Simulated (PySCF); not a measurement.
## Run report: C2H5Mg, single-point calculation

System: C2H5Mg, multiplicity 2.
Method: B2PLYP/def2-SVP, UKS (PySCF 2.14.0).

The geometry comes from this level: PBE0-D4/def2-TZVP.

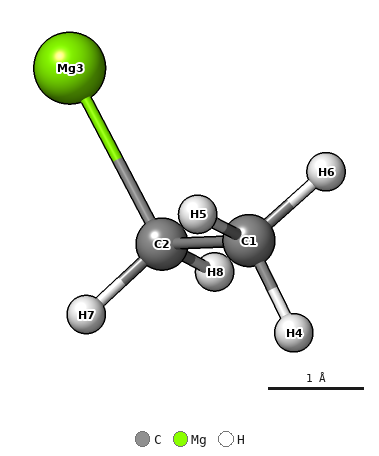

The structure as given in the input (ball-and-stick view, seen at a tilt; atoms are numbered from 1 in the order of the input). Sticks mark near contacts. Bond lengths as drawn: C–C 1.52 Å, C–H 1.09 to 1.10 Å and C–Mg 2.14 Å.

### Input file (job.py)
```python
from pyscf import gto, dft, mp

mol = gto.M(
    atom='''
C     -0.952422     1.103789    -0.507202
C      0.589784    -1.206401     0.249255
Mg     4.036455    -0.409693     2.222507
H     -2.695505     0.596776    -1.510269
H      0.103179     2.366693    -1.759335
H     -1.520663     2.229310     1.132135
H      1.118718    -2.325686    -1.412381
H     -0.505502    -2.463069     1.479656
''',
    unit='bohr',
    basis='def2-svp',
    spin=1,
    verbose=3,
    max_memory=1860,
)

mf = dft.UKS(mol, xc='0.53*HF + 0.47*B88, 0.73*LYP')
mf.conv_tol = 1e-10
mf.grids.level = 2
mf.kernel()
if not mf.converged:
    mf = mf.newton().run(mf.mo_coeff, mf.mo_occ)

pt = mp.MP2(mf, frozen=3).run()
e_tot = mf.e_tot + 0.27 * pt.e_corr
print('PT2 part  %.8f' % (0.27 * pt.e_corr))
print('E(%s) = %.9f' % ('B2PLYP', e_tot))
```

Launched with:
```bash
OMP_NUM_THREADS=1 python job.py
```

### Log
```
WARN: HOMO -0.132193893885554 >= LUMO -0.132193893885556

converged SCF energy = -278.802149976084  <S^2> = 0.76086506  2S+1 = 2.0108357
E(UMP2) = -279.19197373912  E_corr = -0.389823763036409
E(SCS-UMP2) = -279.195501394125  E_corr = -0.39335141804096
PT2 part  -0.10525242
E(B2PLYP) = -278.907402392
```

### Summary

```csv
quantity,value
outcome,converged
total energy,−278.907402 hartree
SCF energy,−278.802150 hartree
basis functions,71
⟨S²⟩,0.761
dipole moment,0.64 D
hardware,"1 thread of Intel Xeon (Granite Rapids), 16 GiB of memory available, shared host"
wall time,5.1 s
peak memory,0.31 GiB
```
